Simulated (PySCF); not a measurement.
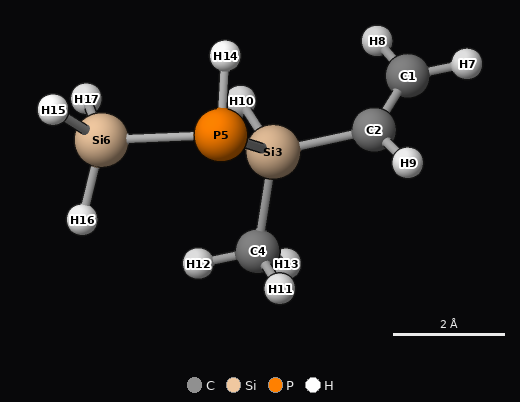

The structure as given in the input (ball-and-stick view, seen at a tilt; atoms are numbered from 1 in the order of the input). Bond lengths as drawn: C–C 1.34 Å, C–H 1.10 Å, C–Si 1.87 to 1.88 Å, H–P 1.43 Å, H–Si 1.49 to 1.50 Å and P–Si 2.26 to 2.27 Å.

**What a change does: excited-state calculation on C3H11PSi2**

System: C3H11PSi2, SMILES C=C[Si@@H](C)P[SiH3].
Method of the first run: TDDFT PBE0/6-31+G*, vertical, gas phase, core orbitals frozen in the response (PySCF 2.14.0).

The geometry comes from this level: PBE0-D3(BJ)/def2-SVP. Text and figures count atoms from 1; the logs count them from 0 in places.

Input, the first run:
```
{"job": {"kind": "uv", "xc": "PBE0", "basis": "6-31+G*"}, "charge": 0, "multiplicity": 1}
C     -3.162374    -0.578538     0.400058
C     -2.213441     0.325222     0.672091
Si    -0.504427     0.284335    -0.081080
C     -0.102199     1.885332    -0.978527
P      0.991621     0.067614     1.615696
Si     2.788790    -0.413841     0.336423
H     -4.158232    -0.536340     0.855955
H     -2.985608    -1.407673    -0.294957
H     -2.450915     1.130201     1.381317
H     -0.443743    -0.875997    -1.027949
H     -0.109175     2.733181    -0.275848
H      0.891772     1.842916    -1.450338
H     -0.847440     2.081117    -1.764965
H      0.667894    -1.298389     1.891846
H      3.864285    -0.985079     1.202574
H      3.282697     0.866026    -0.257421
H      2.507551    -1.372512    -0.778404
```

The first line tells a small driver script what to run in PySCF; the rest is the geometry in Å.

Hardware: 1 CPU thread, shared host.

Output (the first run):
```
coarse grid: 14952 points
cycle   1  E = -1040.7244855524  dE =  1.014e-01  |g| = 3.968e-01  |ddm| = 4.629e+00
cycle   2  E = -1040.7156940142  dE =  8.792e-03  |g| = 4.308e-01  |ddm| = 1.693e+00
cycle   3  E = -1040.7683144184  dE = -5.262e-02  |g| = 5.061e-02  |ddm| = 1.244e+00
cycle   4  E = -1040.7687810445  dE = -4.666e-04  |g| = 3.273e-02  |ddm| = 1.461e-01
cycle   5  E = -1040.7690694028  dE = -2.884e-04  |g| = 4.362e-03  |ddm| = 4.041e-02
cycle   6  E = -1040.7690753823  dE = -5.979e-06  |g| = 9.666e-04  |ddm| = 1.820e-02
final grid: 128496 points
cycle   7  E = -1040.6935742349  dE = -1.501e-05  |g| = 7.211e-03  |ddm| = 6.069e-02
cycle   8  E = -1040.6935686725  dE =  5.562e-06  |g| = 8.471e-03  |ddm| = 3.385e-02
cycle   9  E = -1040.6935898244  dE = -2.115e-05  |g| = 2.461e-04  |ddm| = 1.890e-02
cycle  10  E = -1040.6935898388  dE = -1.440e-08  |g| = 1.275e-04  |ddm| = 9.583e-04
cycle  11  E = -1040.6935898430  dE = -4.168e-09  |g| = 4.681e-05  |ddm| = 3.681e-04
cycle  12  E = -1040.6935898435  dE = -5.339e-10  |g| = 1.728e-05  |ddm| = 9.599e-05
converged SCF energy = -1040.6935898435

Static polarisability (au): isotropic 116.710, principal 99.943 103.427 146.759

Singlet excitations
state   eV       nm        f      main configurations
  1   5.4851    226.0   0.03243   H->L 0.96
  2   6.0655    204.4   0.02859   H->L+1 0.81, H->L+2 0.11
  3   6.2009    199.9   0.02630   H->L+2 0.36, H-1->L 0.33, H-2->L 0.21
  4   6.3909    194.0   0.29834   H->L+2 0.47, H-1->L 0.20, H-2->L 0.17
  5   6.4866    191.1   0.04364   H->L+3 0.87
  6   6.6809    185.6   0.20556   H-2->L 0.35, H-1->L 0.32
  7   6.7306    184.2   0.03449   H->L+4 0.53, H->L+6 0.26
  8   6.7531    183.6   0.02161   H->L+6 0.51, H->L+4 0.27
  9   6.8183    181.8   0.19665   H-1->L+1 0.70
 10   6.9522    178.3   0.03677   H->L+5 0.70, H-1->L+1 0.11

Triplet excitations (Tamm-Dancoff, eV): 4.1103 5.1457 5.4404 5.6960
```

For the second run the input was changed thus:
```diff
-"basis": "6-31+G*"
+"basis": "aug-cc-pVDZ"
```

What does this change do to the results?

The total energy of the second run is 42.1 kcal/mol lower, which measures the change of settings and not a stability. The dipole moment goes from 1.27 to 1.16 D. The lowest excitation goes from 5.49 to 5.42 eV. The strongest computed line goes from 6.39 to 6.70 eV (the strongest in each run, whichever transition that is). The number of SCF iterations is the same. The basis functions go from 142 to 249.

Output (the second run):
```
coarse grid: 14952 points
cycle   1  E = -1040.6994695011  dE =  1.282e-01  |g| = 3.871e-01  |ddm| = 9.731e+00
cycle   2  E = -1040.6906556859  dE =  8.814e-03  |g| = 4.224e-01  |ddm| = 2.015e+00
cycle   3  E = -1040.7406427748  dE = -4.999e-02  |g| = 5.221e-02  |ddm| = 9.657e-01
cycle   4  E = -1040.7411606014  dE = -5.178e-04  |g| = 3.383e-02  |ddm| = 1.570e-01
cycle   5  E = -1040.7414682719  dE = -3.077e-04  |g| = 5.212e-03  |ddm| = 6.816e-02
cycle   6  E = -1040.7414771034  dE = -8.832e-06  |g| = 9.837e-04  |ddm| = 1.635e-02
final grid: 128496 points
cycle   7  E = -1040.7607136898  dE = -1.936e-05  |g| = 7.060e-03  |ddm| = 1.675e-01
cycle   8  E = -1040.7607080005  dE =  5.689e-06  |g| = 8.317e-03  |ddm| = 3.877e-02
cycle   9  E = -1040.7607282111  dE = -2.021e-05  |g| = 2.771e-04  |ddm| = 1.953e-02
cycle  10  E = -1040.7607282352  dE = -2.410e-08  |g| = 1.122e-04  |ddm| = 1.112e-03
cycle  11  E = -1040.7607282392  dE = -4.015e-09  |g| = 3.315e-05  |ddm| = 3.652e-04
cycle  12  E = -1040.7607282395  dE = -3.038e-10  |g| = 1.052e-05  |ddm| = 1.053e-04
converged SCF energy = -1040.7607282395

Static polarisability (au): isotropic 127.495, principal 108.762 114.196 159.526

Singlet excitations
state   eV       nm        f      main configurations
  1   5.4191    228.8   0.02634   H->L 0.96
  2   5.9605    208.0   0.02063   H->L+1 0.87, H->L+4 0.08
  3   6.1110    202.9   0.04738   H-1->L 0.40, H->L+2 0.29, H-2->L 0.23
  4   6.2935    197.0   0.23016   H->L+2 0.62, H-1->L 0.14, H-2->L 0.13
  5   6.3869    194.1   0.03858   H->L+3 0.73, H->L+6 0.16
  6   6.5469    189.4   0.01624   H->L+6 0.40, H->L+7 0.22, H->L+8 0.10
  7   6.5738    188.6   0.06066   H->L+4 0.55, H-1->L+1 0.14, H-1->L 0.08
  8   6.6000    187.9   0.10871   H-2->L 0.30, H->L+4 0.21, H-1->L 0.18
  9   6.6967    185.1   0.24153   H-1->L+1 0.49, H->L+5 0.12, H-1->L+2 0.10
 10   6.7597    183.4   0.02444   H->L+5 0.63, H-1->L+1 0.15, H->L+6 0.09

Triplet excitations (Tamm-Dancoff, eV): 4.1113 5.1293 5.4315 5.6088
```

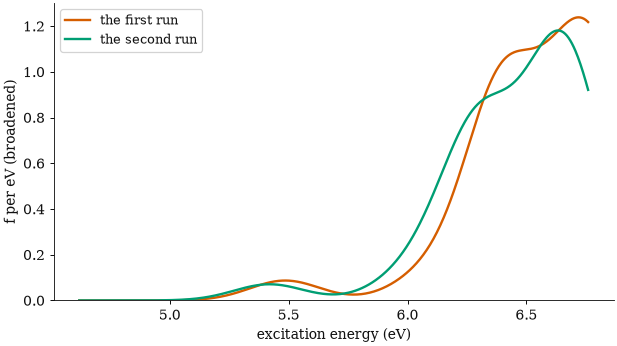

Absorption of the two runs from their computed states, each broadened by a Gaussian of 0.35 eV full width; the range ends where the shorter list of states ends.

The two runs side by side:

| quantity | the first run | the second run |
| --- | --- | --- |
| outcome | converged | converged |
| total energy (hartree) | −1040.693590 | −1040.760728 |
| HOMO (eV) | −7.16 | −7.16 |
| LUMO (eV) | −0.69 | −0.74 |
| dipole moment (D) | 1.27 | 1.16 |
| lowest excitation (eV) | 5.49 | 5.42 |
| SCF iterations | 12 | 12 |
| strongest computed line (eV) | 6.39 | 6.70 |
| basis functions | 142 | 249 |
| wall time (shared host) | 13 s | 28 s |
